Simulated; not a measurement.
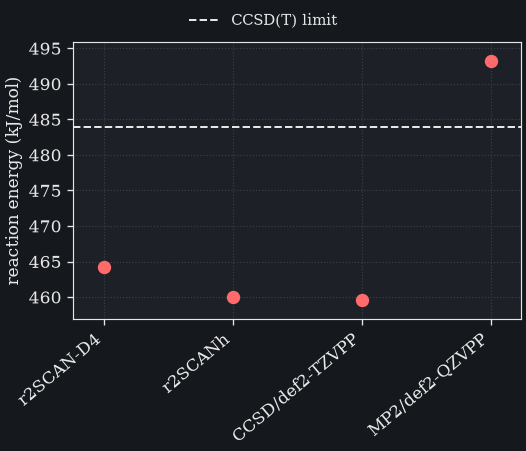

Electronic reaction energy of CH₈ClNSi₂ (C[SiH2]N[SiH2]Cl) → CH₂ ([CH2]) [triplet] + Si₂NH₆Cl ([SiH3]N[SiH2]Cl) (SMILES in brackets) at several levels (functionals in def2-TZVPP unless a basis is named), isolated molecules at PBE0-D4 triple-zeta geometries, minima by their frequencies, no zero-point or thermal terms. The line is frozen-core CCSD(T) at the basis limit (MP2 extrapolated from triple and quadruple zeta, plus CCSD(T) less MP2 in a smaller set). No dispersion term is added to r2SCANh. The distance of CCSD/def2-TZVPP and MP2/def2-QZVPP to the limit includes basis error. The limit lies 12.8 kJ/mol from CCSD(T)/def2-TZVPP, so the line itself is uncertain by a part of that.

Q: Which level comes closest to the line (CCSD(T) limit), and which misses most?

A: Closest MP2/def2-QZVPP (493.2 kJ/mol), against 483.9 kJ/mol; farthest CCSD/def2-TZVPP (459.5 kJ/mol).

Q: Give the values.

A:
```
          level  kJ/mol  less CCSD(T) limit
      r2SCAN-D4   464.2               −19.8
        r2SCANh   460.1               −23.9
CCSD/def2-TZVPP   459.5               −24.4
 MP2/def2-QZVPP   493.2                 9.2
  CCSD(T) limit   483.9                 0.0
```

Caveats: one conformer of each flexible molecule; other spin states of the triplet species weren't compared here.
